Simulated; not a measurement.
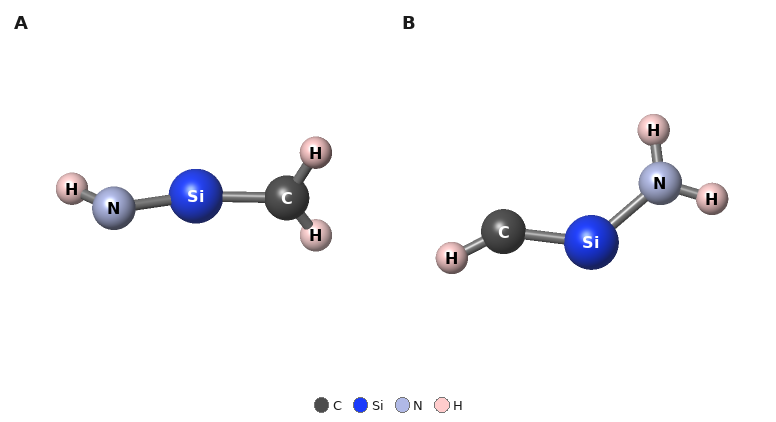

2 stationary structures of one formula. Geometries: PBE0-D4/def2-TZVP. Electronic energies: RHF-CCSD(T) (frozen core)/def2-TZVPP, without zero-point energy. No frequency run is at hand to confirm each as a minimum.

Question: Which structure is the most stable?

Answer: A is lowest (Cs); B lies 13.6 kcal/mol above it (Cs).

Give E(B) − E(A) in kcal/mol at these levels too: r2SCAN-D4/def2-TZVPP; B3LYP-D4/def2-TZVPP; PBE0-D4/def2-TZVP; PBE-D4/def2-TZVPP; RHF-CCSD(T) (frozen core)/def2-TZVPP; ωB97M-V/def2-TZVPP; PBE0-D4/def2-TZVPP.

```
                               level  E(B) − E(A) (kcal/mol)
                r2SCAN-D4/def2-TZVPP                   +19.6
                 B3LYP-D4/def2-TZVPP                   +18.6
                   PBE0-D4/def2-TZVP                   +19.7
                   PBE-D4/def2-TZVPP                   +19.2
RHF-CCSD(T) (frozen core)/def2-TZVPP                   +13.6
                  ωB97M-V/def2-TZVPP                   +20.2
                  PBE0-D4/def2-TZVPP                   +19.5
```

Time and hardware: 14 timed runs behind this (inputs of 6 atoms) took 1.1 to 26 s of wall time each (median 2.2 s), on 2 threads of Arm Neoverse V2. Of these: PBE-D4/def2-TZVPP (2 runs), 1.1 s each; PBE0-D4/def2-TZVP (2 runs), 14 to 26 s each. Each time covers all that its run computed. The hosts were shared, so the times are rough. The program was a development build.
